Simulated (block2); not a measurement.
**A workflow on C2H3Al (ethynylalumane)**

Aim: a single-point energy (singlet C2H3Al, IC-MRREPT2(6,5)/6-31G), then a single-point energy (triplet C2H3Al, IC-MRREPT2(6,5)/6-31G), then a single-point energy (singlet C2H3Al, IC-MRREPT2(6,5)/6-31G) of C2H3Al and its partners. The job is set up through a Python script.

Program for the calculation: block2 0.5.4.

### 1 The system as given

The species is C2H3Al (6 atoms), typed as a singlet with charge 0. SMILES: `C#[C][AlH2]`. The coordinates come from a PBE0-D4/def2-TZVP relaxation.

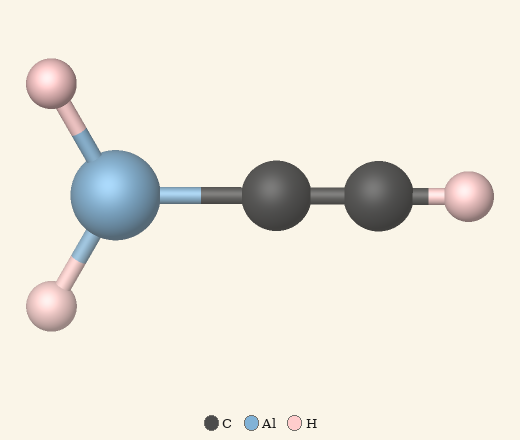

The structure, seen from a chosen angle (carbon dark grey, aluminium light blue, hydrogen pink).

### 2 The energy at IC-MRREPT2(6,5)/6-31G (run 1)

Input file dmrgscf.py:

```python
import numpy as np
from pyscf import gto, mcscf, mp, scf
from pyblock2.icmr.icmrrept2_full import WickICMRREPT2

mol = gto.M(atom="""
C     -1.49817487    -3.09461550    -0.56332736
C     -0.50285612    -1.06618348    -0.20068891
Al     1.06731732     2.12443011     0.36849659
H     -2.37538574    -4.88135155    -0.88325799
H      2.56379143     3.41038874    -1.87177373
H      0.82505443     3.38638922     3.06324605
""", basis="6-31g", unit="bohr", spin=0, verbose=3, max_memory=2000)
print("basis functions               : %d" % (mol.nao))
mf = scf.RHF(mol)
mf.conv_tol = 1e-10
mf.max_cycle = 200
mf.kernel()
if not mf.converged:
    mf = mf.newton().run(mf.mo_coeff, mf.mo_occ)
print("E(SCF)                        : %.10f" % (mf.e_tot))
# rotate to MP2 natural orbitals
occ_no, mo = mcscf.addons.make_natural_orbitals(mp.MP2(mf, frozen=7).run())
mf.mo_coeff = mo
mc = mcscf.CASSCF(mf, 5, 6)
mc.fcisolver.conv_tol = 1e-12
mc.fix_spin_(ss=0)
mc.max_cycle_macro = 50
mc.conv_tol = 1e-7
mc.canonicalization = True
mc.verbose = 4
mc.kernel(mf.mo_coeff)
print("CASSCF converged:", mc.converged)
print(f"CASSCF energy                 : {mc.e_tot:.10f}")
dm1 = mc.fcisolver.make_rdm1(mc.ci, 5, mc.nelecas)
print("occupation numbers            :", np.round(np.linalg.eigvalsh(dm1)[::-1], 5).tolist())
post = WickICMRREPT2(mc).run()
print(f"second-order correction       : {post.e_tot - mc.e_tot:.10f}")
print(f"final energy                  : {post.e_tot:.10f}")
```

Command:

```console
python dmrgscf.py
```

Standard output:

```text
basis functions               : 37
converged SCF energy = -319.267951606408
E(SCF)                        : -319.2679516064
E(RMP2) = -319.48254611705  E_corr = -0.214594510641524
E(SCS-RMP2) = -319.483772689471  E_corr = -0.215821083063036

[... 22 lines left out ...]
sorting_mo_energy = False
[... 117 lines left out ...]
1-step CASSCF not converged,  50 macro (1048 JK 198 micro) steps
[... 2 lines left out ...]
CASSCF energy = -319.341223097726
[... 1 line left out ...]
CASSCF converged: False
CASSCF energy                 : -319.3412230977
occupation numbers            : [1.99771, 1.93455, 1.93413, 0.06695, 0.06665]
```

It took 29 s on 1 thread of Arm Neoverse V2, shared host; peak memory 21 GiB.

The run ended with an error.

### 3 The triplet: a single-point energy at IC-MRREPT2(6,5)/6-31G (run 2)

Input file casscf_dmrg.py:

```python
import numpy as np
from pyscf import gto, mcscf, mp, scf
from pyblock2.icmr.icmrrept2_full import WickICMRREPT2

mol = gto.M(atom="""
C     -0.792800    -1.637600    -0.298100
C     -0.266100    -0.564200    -0.106200
Al     0.564800     1.124200     0.195000
H     -1.257000    -2.583100    -0.467400
H      1.356700     1.804700    -0.990500
H      0.436600     1.792000     1.621000
""", basis="6-31g", spin=2, verbose=4, max_memory=2000)
print("basis functions                = %d" % (mol.nao))
mf = scf.ROHF(mol)
mf.conv_tol = 1e-10
mf.max_cycle = 200
mf.kernel()
if not mf.converged:
    mf = mf.newton().run(mf.mo_coeff, mf.mo_occ)
print(f"SCF energy                     = {mf.e_tot:.10f}")
# natural orbitals of MP2 give a compact matrix product state
occ_no, mo = mcscf.addons.make_natural_orbitals(mp.MP2(mf.to_uhf(), frozen=7).run())
mf.mo_coeff = mo
mc = mcscf.CASSCF(mf, 5, 6)
mc.fcisolver.conv_tol = 1e-12
mc.fix_spin_(ss=2)
mc.max_cycle_macro = 50
mc.conv_tol = 1e-7
mc.canonicalization = True
mc.verbose = 4
mc.kernel(mf.mo_coeff)
print("CASSCF converged:", mc.converged)
print("E(CASSCF)                      = %.10f" % (mc.e_tot))
dm1 = mc.fcisolver.make_rdm1(mc.ci, 5, mc.nelecas)
print("NOONs                          =", np.round(np.linalg.eigvalsh(dm1)[::-1], 5).tolist())
post = WickICMRREPT2(mc).run()
print("E(PT2 correction)              = %.10f" % (post.e_tot - mc.e_tot))
print("final energy                   = %.10f" % (post.e_tot))
```

Command:

```console
python casscf_dmrg.py
```

Standard output:

```text
[INPUT] verbose = 4
[... 74 lines left out ...]
converged SCF energy = -319.103185478145
SCF energy                     = -319.1031854781
[... 32 lines left out ...]
sorting_mo_energy = False
[... 103 lines left out ...]
1-step CASSCF converged in  43 macro (606 JK 135 micro) steps
[... 2 lines left out ...]
CASSCF energy = -319.148183577418
[... 1 line left out ...]
CASSCF converged: True
[... 1 line left out ...]
NOONs                          = [1.99751, 1.88719, 1.04083, 0.95922, 0.11525]
```

Run time: 42 s. Hardware: 1 thread of Arm Neoverse V2, shared host; peak memory 22 GiB.

The program stopped with an error.

### 4 The distorted shape: a single-point energy at IC-MRREPT2(6,5)/6-31G (run 3)

Input file dmrgscf.py:

```python
import numpy as np
from pyscf import gto, mcscf, mp, scf
from pyblock2.icmr.icmrrept2_full import WickICMRREPT2

geom = """
C     -1.424834    -2.925668    -0.528378
C     -0.266100    -0.564200    -0.106200
Al     0.564800     1.124200     0.195000
H     -1.889034    -3.871168    -0.697678
H      1.356700     1.804700    -0.990500
H      0.436600     1.792000     1.621000
"""
mol = gto.M(
    atom=geom,
    basis="6-31g",
    verbose=3,
    max_memory=2000,
)
print("basis functions = %d" % (mol.nao))
mf = scf.RHF(mol)
mf.conv_tol = 1e-10
mf.max_cycle = 200
mf.kernel()
if not mf.converged:
    mf = mf.newton().run(mf.mo_coeff, mf.mo_occ)
print(f"SCF energy = {mf.e_tot:.10f}")
# natural orbitals of MP2 give a compact matrix product state
occ_no, mo = mcscf.addons.make_natural_orbitals(mp.MP2(mf, frozen=7).run())
mf.mo_coeff = mo
mc = mcscf.CASSCF(mf, 5, 6)
mc.fcisolver.conv_tol = 1e-12
mc.fix_spin_(ss=0)
mc.max_cycle_macro = 50
mc.conv_tol = 1e-7
mc.canonicalization = True
mc.verbose = 4
mc.kernel(mf.mo_coeff)
print("CASSCF converged:", mc.converged)
print("E(CASSCF) = %.10f" % (mc.e_tot))
dm1 = mc.fcisolver.make_rdm1(mc.ci, 5, mc.nelecas)
print("natural occupations =", np.round(np.linalg.eigvalsh(dm1)[::-1], 5).tolist())
post = WickICMRREPT2(mc).run()
print("E(PT2 correction) = %.10f" % (post.e_tot - mc.e_tot))
print(f"total energy = {post.e_tot:.10f}")
```

Command:

```console
python dmrgscf.py
```

Standard output:

```text
basis functions = 37
converged SCF energy = -318.773842880118
SCF energy = -318.7738428801
E(RMP2) = -318.994650639851  E_corr = -0.220807759732552
E(SCS-RMP2) = -319.013055794064  E_corr = -0.23921291394581

[... 22 lines left out ...]
sorting_mo_energy = False
[... 57 lines left out ...]
1-step CASSCF converged in  20 macro (257 JK  56 micro) steps
[... 2 lines left out ...]
CASSCF energy = -318.923006221440
[... 1 line left out ...]
CASSCF converged: True
[... 1 line left out ...]
natural occupations = [1.99898, 1.97678, 1.16544, 0.8347, 0.0241]
```

It took 39 s on 1 thread of Arm Neoverse V2, shared host; peak memory 22 GiB.

The program stopped with an error.

### 5 Outcome

```
                    quantity                value
run 1, IC-MRREPT2(6,5)/6-31G  no result (crashed)
                     triplet  no result (crashed)
             distorted shape  no result (crashed)
```

What this shows: 3 of the 3 runs gave no usable result.
